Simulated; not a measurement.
YTiC6N6, 56 atoms, a = 11.52 Å, b = 11.52 Å, c = 11.52 Å, α = 90.00°, β = 90.00°, γ = 90.00°.

Space group Fm-3m; a structure generated by program, which may or may not match a known phase; spin-polarised.

Theory: DFT PBE, scalar-relativistic, plane waves, PAW.

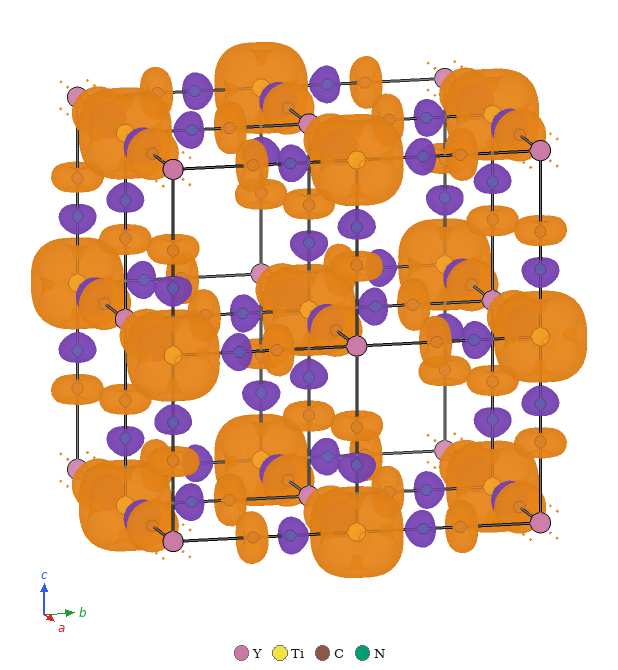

YTiC6N6. Isosurfaces of the spin density at +0.008 (orange) and −0.008 e/Å³ (purple), seen slightly off an axis. Sticks mark near contacts.

Q: Where is the spin, and how is it ordered?

A: The largest spin moments sit on Ti: +0.5 μB (×4) in one cell of 56 atoms: parallel main moments, as they must be, since the calculation's own cell holds one magnetic site. The cell of the calculation (14 atoms) carries 1.0 μB of net spin moment.

Timing: the PBE cell relaxation behind this (14 atoms in its input) took 1.9 min of wall time on one thread of Intel Xeon Platinum 8259CL (Skylake/Cascade Lake), with a peak memory of 1.1 GiB. The host was shared with other jobs. The program was a development build.
